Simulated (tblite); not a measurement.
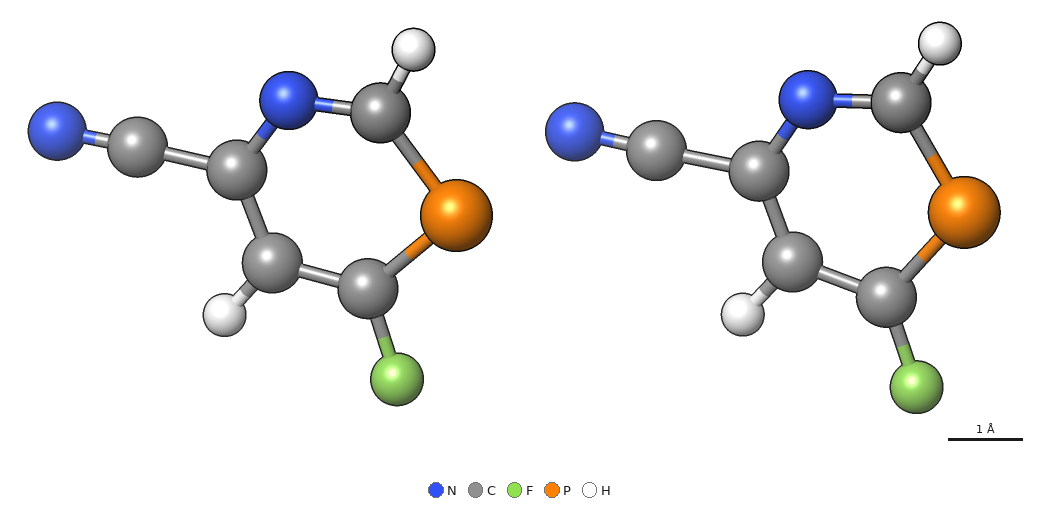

Two geometries of C₅H₂FN₂P, drawn at one scale. One is the start of a relaxation, the other its converged end. Style: ball-and-stick. Shown at a tilt.

All numbers below come from GFN2-xTB geometry optimisation, gas phase (tblite 0.8.0). 

Question: Which geometry has the lower energy?

Answer: The left one is the relaxed one. The atom that moves furthest after the best rigid fit is the P atom (0.16 Å). Largest moves by element: P 0.16 Å, C 0.16 Å, H 0.14 Å, F 0.12 Å, N 0.03 Å. Near-neighbour distances that change, for instance: C–C 1.467 → 1.422 Å, C–C 1.367 → 1.399 Å, C–N 1.169 → 1.145 Å, C–N 1.324 → 1.302 Å. Among the angles between lasting bonds that change: C–P–C 110.4° → 96.0°, P–C–N 116.0° → 129.5°, C–C–P 113.8° → 126.6°. After 27 geometry steps the energy has fallen by 17.1 kcal/mol.
